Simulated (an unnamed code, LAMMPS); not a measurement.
# Amorphous 29Ga2O3-71GeO2 (mol %) (86 atoms): cheaper and dearer calculations compared, part 3 of 4

One fixed geometry of amorphous 29Ga2O3-71GeO2 (mol %) (86 atoms) is solved on a ladder of settings. A setting counts as converged where the r.m.s. difference of forces stays under 1 % of the r.m.s. force.

unnamed code; Kohn-Sham DFT, PBE, PAW (set soft_2), plane waves.

The cell: 14 Ga, 17 Ge and 55 O. The quench rate of 100 K/ps far exceeds what a furnace or splat quench reaches. The network of bonds at the start is that of the classical potential that made the cell. Only the Γ point is sampled in the main run, in a cell whose shortest periodic width is 11 Å.

So far. Step 6 (Dispersion D3(BJ)+ATM): Forces differ from the reference by 9.2 meV/Å r.m.s., 1.1 % of their size; the pressure by -1.5 GPa. Step 7 (Cutoff 300 eV): Forces differ from the reference by 79 meV/Å r.m.s., 9.2 % of their size, far over a tolerance of 1 %; the energy by +322 meV/atom, the pressure by +0.46 GPa and the gap by -0.043 eV. The setting is coarser than the default on purpose.

### Step 8. Cutoff 250 eV

The basis is cut, and this run measures the price in accuracy. It goes from 420 to 250 eV.

input.yaml reads:

```yaml
crystal:
  lattice:
    - [10.75796, 0.0, 0.0]
    - [0.0, 10.75796, 0.0]
    - [0.0, 0.0, 10.75796]
  atoms:
    [... the 86 atom lines of step 3 ...]
kpoints:
  mp_grid: { grid: [1, 1, 1] }
hamiltonian:
  xc: pbe
scf:
  occupations: { method: fermi_dirac, width: 0.025 }
output:
  forces: true
  stress: true
  populations: true
  dos:
    method: { smearing: { sigma: 0.08 } }
    de: 0.1
    projected: { site_lists: { Ga: [Ga], Ge: [Ge], O: [O] } }
  eigenvalues: true
basis:
  ecutwfc: "250 eV"
```

Started as:

```bash
> dft run input.yaml --threads 4 --pin off --max-ram 8192MiB --backend cpu --events-out ev --progress --plain --runs-dir out
```

Numbers of over 12 decimals in the logs are rounded to 6 here.

What it wrote:

```text
[...]
Crystal: 86 atoms, lattice volume = 1245.059 Å³
Basis set: ecut = 250 eV, 11075 PW (Γ), exchange–correlation on 120×120×120 points (8 copies of the dense FFT grid, shifted against one another)
Bands: 461, of which v1, the nominal top of the filled ones, is band 375 counted from 1 (374 counted from 0)
Symmetry: 1 space group operations
[...]
k-points: 1
[...]
SCF iter   1: F=—  HF=-157034.782905 eV  |F-HF|=—  |Δ(HF+E_count)|=         —  Δρ=5.24e-2  dr2=1.15e1  ethr=1.77e-3  ⟨swp⟩=6.0  Hψ=1581  notcnv=0  defer=77
[...]
SCF iter  11: F=-157027.102909 eV  HF=-157027.102909 eV  |F-HF|=7.45e-9  |Δ(HF+E_count)|=   5.06e-8  Δρ=1.02e-6  dr2=1.17e-8  ethr=1.33e-11  ⟨swp⟩=3.0  Hψ=1122  notcnv=0
SCF 1 converged in 11 iterations: F = -157027.102909 eV  dr2 = 1.17e-8
[...]
SCF converged after 11 iterations
Free energy (F): -157027.102909 eV
[...]
Internal energy: -157027.102909 eV  (E = F + TS)
E sigma→0 (E₀):  -157027.102909 eV
Entropy (-TS):   -0.000000 eV (-0.000 meV/atom)
Fermi energy:    4.792210 eV
[...]
--- Forces (eV/Å), atoms counted from 1 ---
  atom   1  Ga     0.41778802    -0.18961706     0.17004036
  atom   2  Ga    -0.33792414     0.44890219     0.94324122
  atom   3  Ga     0.06126383    -0.03334764     0.25220285
  atom   4  Ga    -0.02608075    -1.26983530     0.06655856
  atom   5  Ga    -1.04701106    -0.28034677    -0.09544312
  atom   6  Ga    -0.07516907     0.79422163     0.03300872
  atom   7  Ga     0.46217076     0.19640746    -0.28473864
  atom   8  Ga    -0.11131473     0.08655728    -0.10847112
  atom   9  Ga     0.20998040     0.70028325    -0.97432173
  atom  10  Ga     0.27178651     0.99717966    -0.77031571
  atom  11  Ga     0.56150085     0.28383724     0.72910422
  atom  12  Ga    -1.25667099     0.16741744    -0.63239992
  atom  13  Ga    -0.26183602     1.59593208    -0.29522746
  atom  14  Ga    -0.40307170     0.43243655     0.19745811
[...]
atom  85  O     -1.53827259    -1.63761542     1.14518684
  atom  86  O      1.08270694     0.61135566    -1.63677987
  max |Σ_I F_I| component: 1.69e-4 eV/Å
--- Stress (GPa, compression-positive) ---
        2.569564       0.150992      -0.672420
        0.150992       3.068631      -0.988257
       -0.672420      -0.988257       0.183143
  P = ⅓ Tr σ = 1.9404 GPa (19.404 kbar)
--- Band table (eV) ---
[...]
--- Löwdin populations: 86 sites ---
  site symbol       q [e]
     0     Ga     11.8940
     1     Ga     11.8780
     2     Ga     11.8982
[...]
85      O      6.7588
  spilling = 0.003965 (of n_electrons = 750.000000)
```

It took 15 s on 4 threads of Arm Neoverse V1, shared host; peak memory 1.1 GiB.

Forces differ from the reference by 263 meV/Å r.m.s., 31 % of their size, far over a tolerance of 1 %; the energy by +1729 meV/atom, the pressure by +4.1 GPa and the gap by -0.15 eV. The setting is coarser than the default on purpose.

### Step 9. Support functions low

With localised support functions most steps grow linearly with size, though the diagonalisation grows faster unless the density matrix is cut; this run measures error and cost at this size.

This step: Kohn-Sham DFT, PBE, PAW (set soft_2), localised support functions (low) (unnamed code).

input.yaml, the sections that differ from step 8:

```yaml
scf:
  occupations: { method: fermi_dirac, width: 0.025 }
  eigensolver: { kind: { support_functions: { accuracy: low } } }
  max_iter: 150
output:
  forces: true
  stress: true
  populations: true
  dos:
    method: { smearing: { sigma: 0.15 } }
    de: 0.1
    projected: { site_lists: { Ga: [Ga], Ge: [Ge], O: [O] } }
  eigenvalues: true
# crystal, kpoints, hamiltonian: as in step 8
# basis: removed
```

What it wrote:

```text
Warning: scf.eigensolver.kind.support_functions: disabling space-group detection — the functions' gradient is summed over unrotated k-points, so no spatial operation reduces the k-mesh or symmetrises the density; time reversal is kept, so that k and −k are solved as one point where they differ and the mesh holds both, and exact exchange and, on two spinor components, a DFT+U term hold to it where the run has them: [...]
settings of this run that can trade accuracy for cost: scf.eigensolver.kind.support_functions; scf.eigensolver.kind.support_functions.accuracy: low [...]
[...]
Crystal: 86 atoms, lattice volume = 1245.059 Å³
Basis set: ecut = 420 eV, 24303 PW (Γ), exchange–correlation on 150×150×150 points (8 copies of the dense FFT grid, shifted against one another)
Bands: 450, of which v1, the nominal top of the filled ones, is band 375 counted from 1 (374 counted from 0)
Symmetry: 1 space group operations
k-points: 1
[...]
SCF iter   1: F=—  HF=-157161.387029 eV  |F-HF|=—  |Δ(HF+E_count)|=         —  Δρ=1.04e-1  dr2=8.92e1  ethr=1.00e-1
[...]
SCF iter  15: F=—  HF=-157176.339107 eV  |F-HF|=—  |Δ(HF+E_count)|=   1.83e-3  Δρ=2.75e-5  dr2=9.54e-6  ethr=4.66e-9  κ⁻¹=3.1e-4(r=7)
SCF iter  16: F=-157176.340635 eV  HF=-157176.340641 eV  |F-HF|=6.28e-6  |Δ(HF+E_count)|=   1.53e-3  Δρ=1.77e-5  dr2=2.79e-6  ethr=1.27e-9
SCF 1 converged in 16 iterations: F = -157176.366045 eV  dr2 = 2.79e-6
[...]
output.dos: on the support functions the solved levels are converged up to 7.074 eV from the Fermi level, so that the curves end at 6.247 eV, below the run's highest bands: a larger scf.n_extra_bands or scf.max_iter (beside forces or a stress its default or more) can extend them
SCF converged after 16 iterations
[...]
Free energy (F): -157176.366045 eV
[...]
Internal energy: -157176.366045 eV  (E = F + TS)
E sigma→0 (E₀):  -157176.366045 eV
Fermi energy:    4.901846 eV
[...]
Σ components = -157176.366045   (vs F -157176.366045, Δ=0.00e0)
--- Forces (eV/Å), atoms counted from 1 ---
  atom   1  Ga     0.87126292    -0.03722746     0.23914203
  atom   2  Ga    -0.21510545     0.35626364     1.08726012
  atom   3  Ga     0.22240347     0.37555502     0.52293685
  atom   4  Ga     0.11126625    -0.85201620     0.18823937
[...]
atom  86  O      0.92234457     0.59021229    -1.24424824
  max |Σ_I F_I| component: 2.70e-3 eV/Å
--- Stress (GPa, compression-positive) ---
       -1.615699       0.333719      -0.504769
        0.333720      -0.836656      -1.023123
       -0.504770      -1.023128      -4.175823
  P = ⅓ Tr σ = -2.2094 GPa (-22.094 kbar)
--- Band table (eV) ---
[...]
--- Löwdin populations: 86 sites ---
  site symbol       q [e]
     0     Ga     11.9192
     1     Ga     11.9041
     2     Ga     11.9230
[...]
85      O      6.7421
  spilling = 0.004317 (of n_electrons = 750.000000)
[...]
```

Wall time 3.6 min (4 threads); peak memory 3.1 GiB.

The program notes that the band table was not solved further than the SCF left it and it switched symmetry off.

Keys that differ from the reference: support_functions.accuracy = "low" and scf.max_iter = 150.

Forces differ from the reference by 4.7 meV/Å r.m.s., 0.55 % of their size, within a tolerance of 1 %; the energy by -7.1 meV/atom and the pressure by -0.070 GPa. It took 3.6 min and 16 cycles; the reference's time can't be set against it, since the two runs asked for unlike analyses. The two runs also began from different starting densities, which bears on cycles and time.

### Step 10. A run with a doubtful setting

The input is spoilt on purpose; the run shows how that looks.

This step: Kohn-Sham DFT, PBE, PAW (set soft_2), plane waves (unnamed code).

input.yaml, the sections that differ from step 9:

```yaml
scf:
  occupations: { method: fermi_dirac, width: 0.025 }
  max_iter: 60
output:
  forces: true
basis:
  ecutrho_ratio: 2
# crystal, kpoints, hamiltonian: as in step 9
```

What it wrote:

```text
Warning: basis.ecutrho_ratio = 2 (ecutrho = 840 eV) is below the records' recommended 1680 eV
settings of this run that can trade accuracy for cost: basis.ecutrho_ratio < 4 [...]
[...]
Crystal: 86 atoms, lattice volume = 1245.059 Å³
Basis set: ecut = 420 eV, 24303 PW (Γ), exchange–correlation on 128×128×128 points (8 copies of the dense FFT grid, shifted against one another)
Bands: 461, of which v1, the nominal top of the filled ones, is band 375 counted from 1 (374 counted from 0)
Symmetry: 1 space group operations
[...]
k-points: 1
[...]
SCF iter   1: F=—  HF=-157176.924838 eV  |F-HF|=—  |Δ(HF+E_count)|=         —  Δρ=2.88e-3  dr2=1.09e-1  ethr=1.77e-3  ⟨swp⟩=6.0  Hψ=1683  notcnv=0  defer=64
[...]
SCF iter   3: F=—  HF=-157176.911450 eV  |F-HF|=—  |Δ(HF+E_count)|=   5.59e-3  Δρ=6.58e-4  dr2=4.42e-3  ethr=2.34e-6  ⟨swp⟩=2.0  Hψ=665  notcnv=0  defer=50
automatic band count: iteration 3 solves 434 bands in place of 461: the levels show a gap, and the empty bands left out lie too high to hold charge; the band table lists the bands solved (type scf.n_extra_bands for more)
SCF iter   4: F=—  HF=-157176.916511 eV  |F-HF|=—  |Δ(HF+E_count)|=   5.06e-3  Δρ=2.01e-4  dr2=3.64e-4  ethr=5.89e-7  ⟨swp⟩=2.0  Hψ=652  notcnv=0  defer=50
[...]
SCF iter   8: F=-157176.917609 eV  HF=-157176.917609 eV  |F-HF|=3.76e-7  |Δ(HF+E_count)|=   3.06e-6  Δρ=3.76e-6  dr2=1.31e-7  ethr=1.33e-10  ⟨swp⟩=4.0  Hψ=1203  notcnv=0
SCF 1 converged in 8 iterations: F = -157176.917609 eV  dr2 = 1.31e-7
[...]
SCF converged after 8 iterations
Free energy (F): -157176.917609 eV
[...]
Internal energy: -157176.917609 eV  (E = F + TS)
E sigma→0 (E₀):  -157176.917609 eV
Fermi energy:    4.899988 eV
[...]
--- Forces (eV/Å), atoms counted from 1 ---
  atom   1  Ga     0.85971407    -0.04319872     0.23659066
  atom   2  Ga    -0.21042978     0.35252602     1.08622109
  atom   3  Ga     0.21010930     0.37348151     0.50759966
  atom   4  Ga     0.11502308    -0.86304840     0.18823061
  atom   5  Ga    -0.95947500    -0.41832734    -0.09384706
  atom   6  Ga     0.59072169     0.90323280    -0.39266885
  atom   7  Ga     0.66016590     0.30220005    -0.19654862
  atom   8  Ga    -0.10023575     0.30534313    -0.11864036
  atom   9  Ga     0.57342615     0.84687428    -1.07672284
  atom  10  Ga     0.00275332     0.44234148    -0.53881511
  atom  11  Ga     0.26159497     0.46906093     0.47516399
  atom  12  Ga    -1.34977597     0.29645382    -0.41932750
  atom  13  Ga    -0.62631345     1.23580172    -0.97597070
  atom  14  Ga    -0.22215960    -0.22824094     0.33171696
[...]
atom  85  O     -1.35221388    -1.32020145     0.87909530
  atom  86  O      0.90461360     0.58508778    -1.25689483
  max |Σ_I F_I| component: 9.30e-4 eV/Å
settings of this run that can trade accuracy for cost: basis.ecutrho_ratio < 4 [...]
```

The job ended after 15 s (4 threads; peak memory 1.6 GiB).

The change (basis.ecutrho_ratio = 2) was meant as a doubtful one, but here it moved the results little:

* r.m.s. difference of force components: 8.334 meV/Å
* longest difference of force vectors: 29.7 meV/Å
* force difference over r.m.s. force: 0.9664 %

### Step 11. Cost against change

Each row is set against the plane-wave reference (Kohn-Sham DFT, PBE, PAW (set soft_2), plane waves; r.m.s. force component 0.862 eV/Å). Energies are set beside the reference only for runs with its functional, potentials and electron count. The program adds a Pulay correction for the finite basis to its stress, so pressure follows the cutoff otherwise than in a code without one. Times are for 4 threads of Arm Neoverse V1, shared host. The reference's time includes grids, which some other runs skip.

```
                  run  Δ force, r.m.s. (meV/Å)  share of r.m.s. force (%)  Δ energy (meV/atom)  Δ pressure (GPa)  Δ gap (eV)  cycles     time  host memory (GiB)
            reference                        -                          -                    -                 -           -      10     32 s                1.8
         k-mesh 2×2×2                     13.0                       1.51                -3.82            0.0574     -0.0043      10  4.7 min                5.8
     functional HSE06                      186                       21.6                    -             -6.40        1.66      22  8.4 min                4.6
dispersion D3(BJ)+ATM                     9.19                       1.07                    -             -1.45           0      10     28 s                1.8
        cutoff 300 eV                     79.4                       9.21                  322             0.464     -0.0428       9     17 s                1.3
        cutoff 250 eV                      263                       30.5                 1729              4.08      -0.148      11     15 s                1.1
support functions low                     4.74                      0.549                -7.07           -0.0697      8.0e-4      16  3.6 min                3.1
```

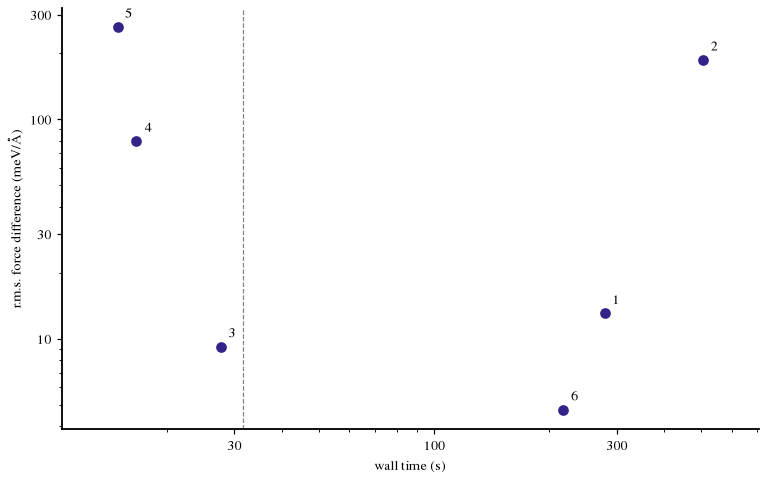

Force difference from the reference against wall time; the dashed line marks the reference's time. Points: 1 k-mesh 2×2×2; 2 functional HSE06; 3 dispersion D3(BJ)+ATM; 4 cutoff 300 eV; 5 cutoff 250 eV; 6 support functions low.

### Step 12. What the reference run shows

With the settings judged, the reference run is read for its physics.

Neighbours are counted within 2.27 Å (O-Ge), 2.50 Å (O-Ga).

Length of the force by element and coordination:

```
element  coordination  atoms  mean length of the force (eV/Å)  spread  least   most
     Ga           all     14                            0.958   0.379  0.338   1.69
     Ga             4      3                             1.04   0.107  0.904   1.16
     Ga             5      8                             1.07   0.412  0.454   1.69
     Ga             6      3                            0.584   0.174  0.338  0.717
     Ge           all     17                             1.17   0.403   0.67   1.77
     Ge             4     14                             1.24   0.398  0.676   1.77
     Ge             5      3                            0.865   0.261   0.67   1.23
      O           all     55                             1.52   0.664  0.284   3.35
      O             2     26                             1.32   0.517  0.373   2.33
      O             3     27                             1.69   0.715  0.284   3.35
      O             4      2                             1.76   0.870  0.890   2.63
```

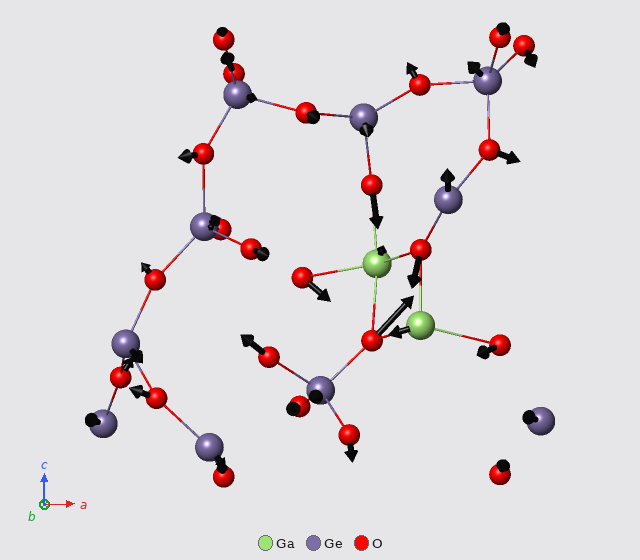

Forces as arrows; the longest in the cell is 3.35 eV/Å. Drawn is a slice 4 Å thick, seen along the normal of the ac plane. Bonds to atoms that aren't drawn are left out.

Löwdin charges by element and coordination (they lack the spilled electrons, 0.038 e an atom on average):

```
element  coordination  atoms  mean charge (e)  spread   least    most
     Ga           all     14             1.05  0.0277   0.998    1.10
     Ga             4      3             1.07  0.0205    1.05    1.10
     Ga             5      8             1.05   0.018    1.01    1.08
     Ga             6      3             1.01  0.0113   0.998    1.03
     Ge           all     17             1.61  0.0258    1.56    1.65
     Ge             4     14             1.62  0.0171    1.59    1.65
     Ge             5      3             1.57  0.0059    1.56    1.57
      O           all     55           -0.705  0.0422  -0.767  -0.611
      O             2     26           -0.744  0.0169  -0.767  -0.707
      O             3     27           -0.674  0.0221  -0.717  -0.632
      O             4      2           -0.627  0.0158  -0.642  -0.611
```

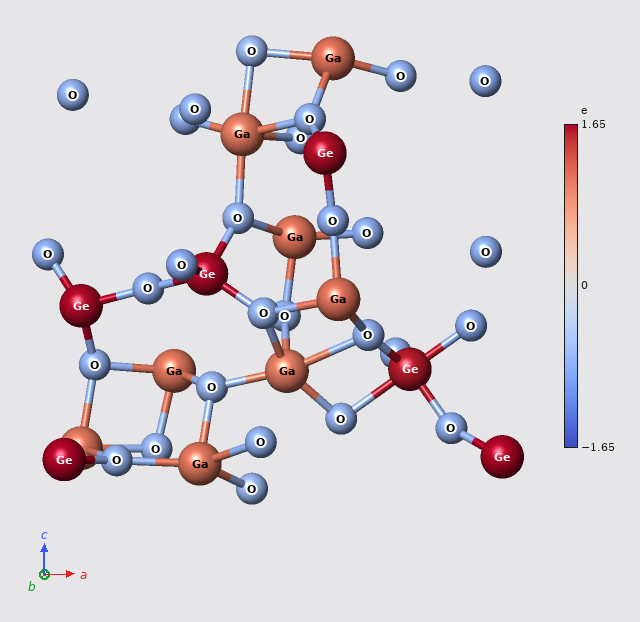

Atoms coloured by Löwdin charge. Drawn is a slice 5 Å thick, seen along the normal of the ac plane. Bonds to atoms that aren't drawn are left out.

Density of states as counts of states in windows of 1 eV (from the Fermi level), total and the larger projections:

```
from (eV)  to (eV)  total   O p  Ge p   O s   Ga d
      -18      -17   45.2   0.2   4.7  34.3    2.0
      -17      -16    6.4   0.0   0.6   5.0    0.3
      -16      -15    0.0   0.0   0.0   0.0    0.0
      -15      -14  103.7   1.3   0.2   1.3  100.5
      -14      -13   36.3   0.5   0.1   1.4   34.0
      -13      -11    0.0   0.0   0.0   0.0    0.0
      -11      -10    2.1   1.2   0.1   0.1    0.0
      -10       -9   11.6   6.5   0.4   0.7    0.1
       -9       -8    8.7   5.0   0.5   0.6    0.1
       -8       -7   16.3   9.9   1.0   0.8    0.1
       -7       -6   23.0  15.3   2.4   0.6    0.1
       -6       -5   34.7  25.1   4.6   0.8    0.2
       -5       -4   34.6  26.8   2.8   1.0    0.2
       -4       -3   49.1  41.7   2.3   1.4    0.3
       -3       -2   66.4  61.4   1.3   0.8    0.3
       -2       -1   67.2  64.5   0.6   0.4    0.2
       -1        0   16.3  15.7   0.1   0.1    0.0
        0        1    2.0   0.2   0.0   0.5    0.0
        1        2    0.0   0.0   0.0   0.0    0.0
        2        3   10.5   2.7   0.8   1.6    0.0
        3        4   18.2   4.7   1.6   2.1    0.0
        4        5   14.7   3.9   1.4   1.5    0.0
```

Between -26 and -18 eV lie 228 more states.

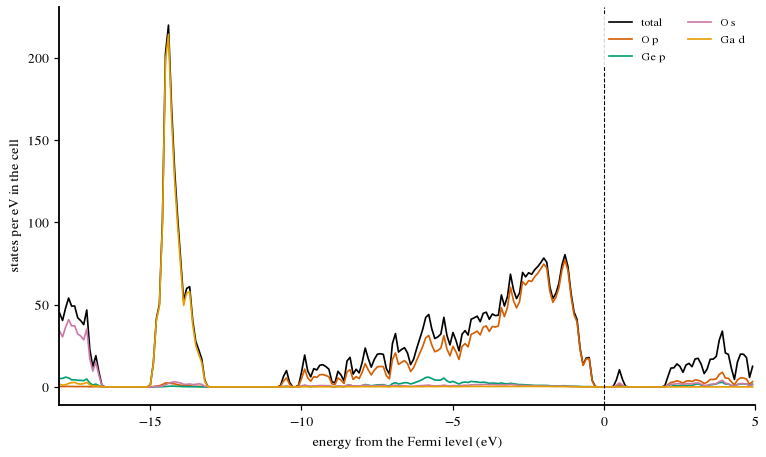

Total and projected density of states, with the broadening of the input.

The levels nearest the highest filled one (over half full), pooled over k-points and spins:

```
level less the highest filled one (eV)  occupation
                                -0.405           2
                                -0.366           2
                                -0.337           2
                                -0.213           2
                               -0.0314           2
                                     0           2
                                  1.03           0
                                  2.70           0
                                  2.88           0
                                  3.02           0
                                  3.22           0
                                  3.35           0
```

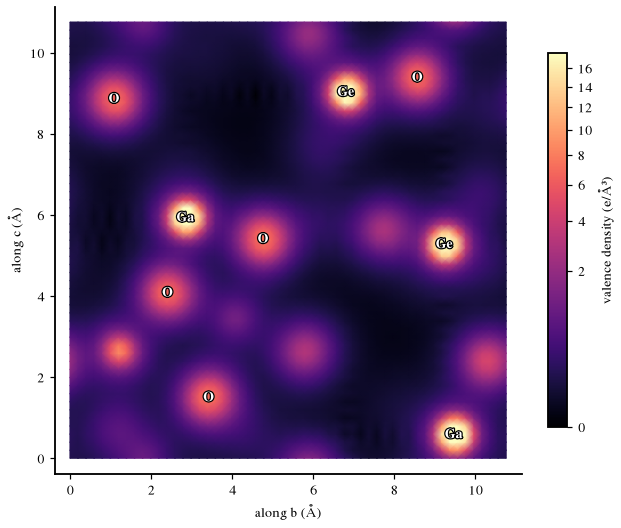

Valence density in the bc plane at fractional x = 0.322, with atoms of Ga and Ge and O within 0.2 Å of it. It is the smooth field of the valence electrons, not physical close to the nuclei. The map starts off the cell's origin, so that atoms lie inside it. The colour scale is stretched toward low values.

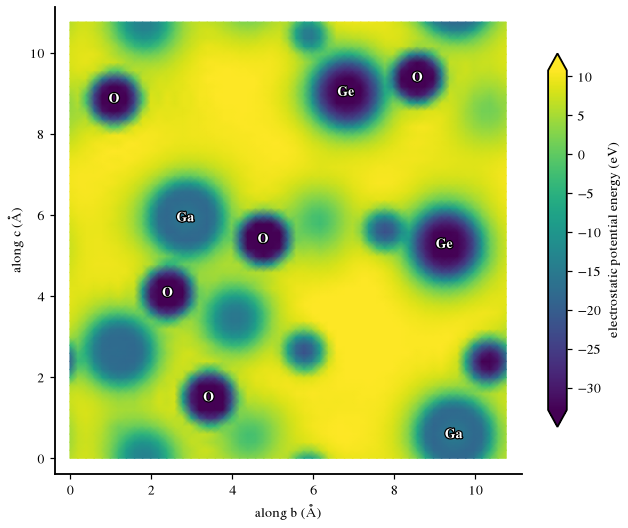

Electrostatic potential energy in the bc plane at fractional x = 0.322, with atoms of Ga and Ge and O within 0.2 Å of it. With pseudopotentials it is smooth inside the atoms' cores, unlike the true potential. The map starts off the cell's origin, so that atoms lie inside it.

Mean Löwdin charges: Ga +1.05, Ge +1.61, O -0.71 e (they miss 0.43 % of the electrons, so they add up to more than the cell's charge).

[end of part 3 of 4]

[Logs are printed without paths, hosts, clocks, repeated set-up lines and the standing remarks that a program may print on its own settings, such as how far it seeks lower states.]

[Hosts, paths, dates, database ids (printed as entryN), source tags and the programs' standing remarks are cut or masked in the printed files.]
